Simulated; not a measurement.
```sh
dft run in.yaml --threads 2 --pin off --events-out ev --progress --plain --max-ram 4352MiB
```

```yaml
crystal:
  periodic: [false, false, false]
  atoms:
    - {symbol: N, position_ang: [1.602015, -1.093475, 1.087278]}
    - {symbol: C, position_ang: [1.073571, -0.515952, 0.097490]}
    - {symbol: C, position_ang: [-0.188701, 0.094053, -0.026424]}
    - {symbol: Si, position_ang: [-1.707552, 0.639383, 0.373740]}
    - {symbol: H, position_ang: [1.675440, -0.467670, -0.830834]}
    - {symbol: H, position_ang: [-2.454772, 1.343661, -0.701241]}
basis:
  gaussian: {orbitals: def2-TZVPP}
magnetization: {spin_polarized: true, initial_magnetization: 1}
hamiltonian: {xc: {name: wB97M-V}}
```

Describe the molecule in this file.

Formula C2H2NSi. As SMILES it reads `[N]=CC#[SiH]`. It has no ring. Among its groups: Si–H bond. This geometry has Cs symmetry. It is an open-shell species. All atoms lie on one plane. Coordination, clear cases only: 1 C trigonal planar; 1 Si bent.

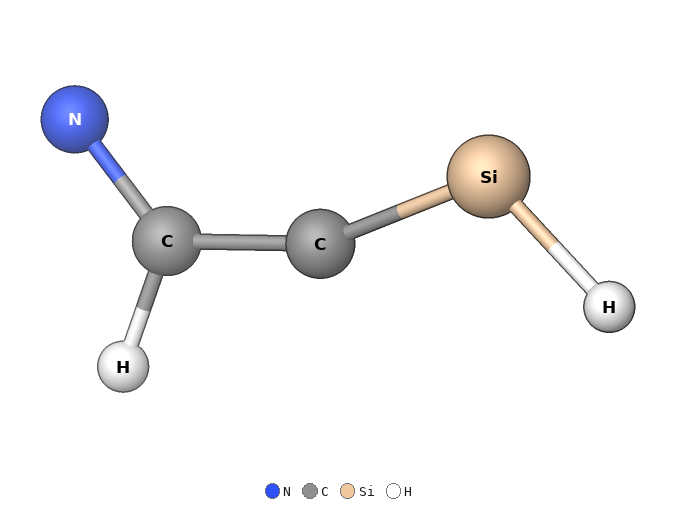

Time and hardware: the wB97M-V/def2-TZVPP run behind this (6 atoms in its input) took 30 s on 2 threads of Arm Neoverse V2. The host was shared with other jobs. The program was a development build.
